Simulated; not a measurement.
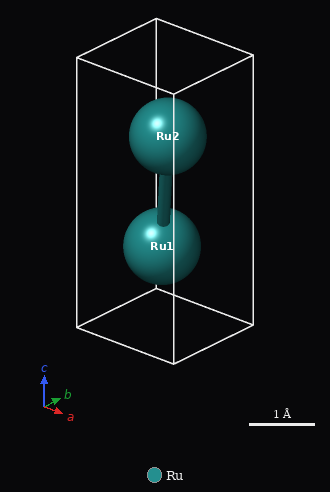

**Figure 1.** The structure as given in the input (ball-and-stick view of the cell of the calculation, seen slightly off an axis; atoms are numbered from 1 in the order of the input). Near neighbours in the crystal (not all of them lie inside the picture): Ru has 12 Ru at 2.66 to 2.72 Å.

# Two runs on Ru

System: Ru (P6₃/mmc, 2 atoms in the cell).
Method of run 1: DFT, PBE, plane waves (420 eV) with PAW, scalar-relativistic, no spin polarisation.

The geometry comes from this level: PBE. Text and figures count atoms from 1; the logs count them from 0 in places.

## Input, run 1
```yaml
crystal:
  lattice:
    - [2.7235595773, 0.0, 0.0]
    - [-1.3617797886, 2.3586717827, 0.0]
    - [0.0, 0.0, 4.2890849678]
  atoms:
    - { symbol: Ru, position: [0.3333333333, 0.6666666667, 0.25] }
    - { symbol: Ru, position: [0.6666666667, 0.3333333333, 0.75] }
hamiltonian:
  xc: pbe
  pseudopotentials:
    kind: paw
    paw:
      Ru: "pseudopotentials/Ru.paw"
basis:
  ecutwfc: 420
  fft_grid_basis: typed
kpoints:
  mp_grid: { grid: [7, 7, 4], shift: [0, 0, 0] }
magnetization:
  spin_polarized: false
scf:
  occupations: { method: fermi_dirac, width: 0.1 }
```

Hardware: 4 threads of an x86-64 CPU, shared host.

## Output, shortened to warnings, some set-up lines, iterations and results (run 1)
```
Basis set: ecut = 420 eV, 537 PW (Γ)
Symmetry: 24 space group operations
k-points: 24 of 196
Initial density: superposition of atomic densities (neutral atoms: chi_scale 0, normalization atom), corrected by the library's trained network
[...]
SCF iter   1: F=—  HF=-11757.361592 eV  |F-HF|=—  |Δ(HF+E_count)|=         —  Δρ=8.81e-3  dr2=6.42e-3  ethr=1.77e-3  ⟨swp⟩=5.1  Hψ=4350  notcnv=0  defer=5
SCF iter   2: F=—  HF=-11757.362520 eV  |F-HF|=—  |Δ(HF+E_count)|=   9.29e-4  Δρ=4.73e-3  dr2=1.87e-3  ethr=2.01e-5  ⟨swp⟩=2.2  Hψ=945  notcnv=0  defer=8
SCF iter   3: F=—  HF=-11757.363308 eV  |F-HF|=—  |Δ(HF+E_count)|=   7.87e-4  Δρ=4.04e-4  dr2=1.50e-5  ethr=5.83e-6  ⟨swp⟩=2.8  Hψ=814  notcnv=0  defer=8
SCF iter   4: F=—  HF=-11757.363318 eV  |F-HF|=—  |Δ(HF+E_count)|=   1.08e-5  Δρ=1.28e-4  dr2=3.45e-6  ethr=4.68e-8  ⟨swp⟩=2.0  Hψ=938  notcnv=0  defer=8
SCF iter   5: F=-11757.363317 eV  HF=-11757.363317 eV  |F-HF|=3.14e-8  |Δ(HF+E_count)|=   1.01e-6  Δρ=2.53e-5  dr2=2.76e-8  ethr=1.08e-8  ⟨swp⟩=2.9  Hψ=960  notcnv=0  defer=8
SCF iter   6: F=-11757.363317 eV  HF=-11757.363317 eV  |F-HF|=8.91e-11  |Δ(HF+E_count)|=   3.28e-8  Δρ=1.78e-6  dr2=1.63e-10  ethr=8.61e-11  ⟨swp⟩=1.0  Hψ=1599  notcnv=0
SCF 1 converged in 6 iterations: F = -11757.363317 eV  dr2 = 1.63e-10
SCF converged after 6 iterations
Free energy (F): -11757.363317 eV
Harris-Foulkes:  -11757.363317 eV  (|F-HF|=8.91e-11)
Internal energy: -11757.278686 eV  (E = F + TS)
E sigma→0 (E₀):  -11757.321002 eV
Entropy (-TS):   -0.084631 eV (-42.316 meV/atom)
Fermi energy:    23.147465 eV
--- Per-component energies (eV) ---
  E_band       = -117.378299
  E_kinetic    = 1028.060660
  E_local      = -2547.397623  (includes V_loc(G=0)·N_el)
  E_nonlocal   = 686.125669
  E_hartree    = 818.737536
  E_xc         = -381.016839
  E_vxc        = -478.347643  (∫ρ·V_xc dr)
  E_paw        = -6921.437631  (= ΣΔE_a)
  E_vpaw       = -443.294185  (= ΣTr[D̂ρ^β])
  E_aug_tail   = -0.000379  (compensation charges beyond the density's cutoff)
  E_ewald      = -4440.350081
  E_smearing   = -0.084631  (= −TS)
  E_closure    = 0.000000  (closes the sum)
  Σ components = -11757.363317   (vs F -11757.363317, Δ=0.00e0)
```

Run 2 used a changed input.

## The two runs side by side

| quantity | run 1 | run 2 |
| --- | --- | --- |
| outcome | converged | converged |
| free energy per atom (eV) | −5878.6817 | −5879.6888 |
| energy per atom, smearing taken to zero (eV) | −5878.6605 | −5879.6815 |
| SCF iterations | 6 | 25 |
| irreducible k-points | 24 | 24 |
| plane waves at Γ | 537 | 537 |

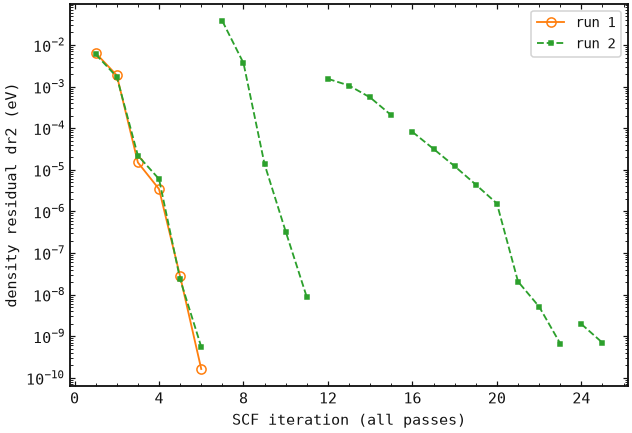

**Figure 2.** Convergence of the two runs: density residual dr2 against the SCF iteration. A break in a curve parts two SCF passes. Run 1 takes 6 iterations in all, and run 2 takes 25.

Which change of the input explains these differences?

The change (lines with − go, lines with + come):
```diff
-  xc: pbe
+  xc: pbe0
```

The total energies belong to different methods, so their difference says nothing on which is more stable or more accurate. The functional changes from PBE to PBE0. The SCF takes 25 iterations against 6.

## Output, shortened to warnings, some set-up lines, iterations and results (run 2)
```
Basis set: ecut = 420 eV, 537 PW (Γ)
Symmetry: 24 space group operations
k-points: 24 of 196
Initial density: superposition of atomic densities (neutral atoms: chi_scale 0, normalization atom), corrected by the library's trained network
[...]
SCF iter   1: F=—  HF=-11757.362733 eV  |F-HF|=—  |Δ(HF+E_count)|=         —  Δρ=8.83e-3  dr2=5.99e-3  ethr=1.77e-3  ⟨swp⟩=5.4  Hψ=1760  notcnv=0
SCF iter   2: F=—  HF=-11757.364425 eV  |F-HF|=—  |Δ(HF+E_count)|=   1.69e-3  Δρ=4.73e-3  dr2=1.72e-3  ethr=1.87e-5  ⟨swp⟩=3.0  Hψ=1071  notcnv=0
SCF iter   3: F=—  HF=-11757.365243 eV  |F-HF|=—  |Δ(HF+E_count)|=   8.18e-4  Δρ=4.44e-4  dr2=2.20e-5  ethr=7.33e-8  ⟨swp⟩=3.1  Hψ=2094  notcnv=0
SCF iter   4: F=—  HF=-11757.365251 eV  |F-HF|=—  |Δ(HF+E_count)|=   7.64e-6  Δρ=1.60e-4  dr2=6.02e-6  ethr=6.87e-8  ⟨swp⟩=3.0  Hψ=1255  notcnv=0
SCF iter   5: F=—  HF=-11757.365249 eV  |F-HF|=—  |Δ(HF+E_count)|=   1.77e-6  Δρ=1.95e-5  dr2=2.33e-8  ethr=1.88e-8  ⟨swp⟩=3.0  Hψ=1099  notcnv=0
[... 20 lines ...]
SCF iter   8: F=-11759.377683 eV  HF=-11759.377683 eV  |F-HF|=3.46e-10  |Δ(HF+E_count)|=   1.39e-8  Δρ=1.34e-6  dr2=6.66e-10  ethr=2.26e-12  ⟨swp⟩=3.0  Hψ=1280  notcnv=0
SCF 4 converged in 8 iterations: F = -11759.377683 eV  dr2 = 6.66e-10
SCF iter   1: F=—  HF=-11759.377684 eV  |F-HF|=—  |Δ(HF+E_count)|=         —  Δρ=1.74e-6  dr2=1.96e-9  ethr=3.12e-9  ⟨swp⟩=2.3  Hψ=976  notcnv=0
SCF iter   2: F=-11759.377684 eV  HF=-11759.377684 eV  |F-HF|=1.09e-11  |Δ(HF+E_count)|=   4.63e-9  Δρ=7.56e-7  dr2=6.96e-10  ethr=1.37e-12  ⟨swp⟩=3.9  Hψ=1343  notcnv=0
SCF 5 converged in 2 iterations: F = -11759.377684 eV  dr2 = 6.96e-10
hybrid outer 4: dexx = +7.083e-9 eV, tail = 7.74e-9 eV, Δε = 2.35e-4 eV (about 7.37e-5 eV left of the loop's levels)
hybrid SCF converged: 4 outer / 19 inner (+6 warm-up), last move |dexx| = 7.08e-9 eV, tail = 7.74e-9 eV
Stability not checked: this state was not tested for a lower state beside it, because the functional holds exact exchange (a hybrid, or Hartree-Fock), whose exchange loop this test does not read (fock_operator; see scf.lower_state_search)
Free energy (F): -11759.377684 eV
Frozen-core exchange: fock
Harris-Foulkes:  -11759.377684 eV  (|F-HF|=1.09e-11)
Internal energy: -11759.348231 eV  (E = F + TS)
E sigma→0 (E₀):  -11759.362957 eV
Entropy (-TS):   -0.029453 eV (-14.726 meV/atom)
Fermi energy:    22.779739 eV
--- Per-component energies (eV) ---
  E_band       = -203.163899
  E_kinetic    = 1027.307426
  E_local      = -2536.845195  (includes V_loc(G=0)·N_el)
  E_nonlocal   = 681.431149
  E_hartree    = 812.879323
  E_xc         = -294.335967
  E_vxc        = -368.958587  (∫ρ·V_xc dr)
  E_exx        = -121.917178  (= α·E_x^exact, valence–valence)
  E_paw        = -6886.541029  (= ΣΔE_a)
  E_vpaw       = -388.022628  (= ΣTr[D̂ρ^β])
  E_aug_tail   = -0.000376  (compensation charges beyond the density's cutoff)
  E_ewald      = -4440.350081
  E_core_change = -0.976303  (= ΣΔE_core)
  E_smearing   = -0.029453  (= −TS)
  E_closure    = -0.000000  (closes the sum)
  Σ components = -11759.377684   (vs F -11759.377684, Δ=0.00e0)
  guard bands above this table: 1 of the run's 20 bands, where the rule asks 2: the bands that hold charge and the lowest empty level above them stay in the table. The solve was not asked for them (output.publish_guard_bands: true or output.eigenvalues: true publishes all)
```

Time and hardware: of two timed runs behind this (inputs of 2 atoms), the shorter took 0.31 s of wall time and the longer 3.5 s, on 4 threads (processor not recorded). The program was a development build.
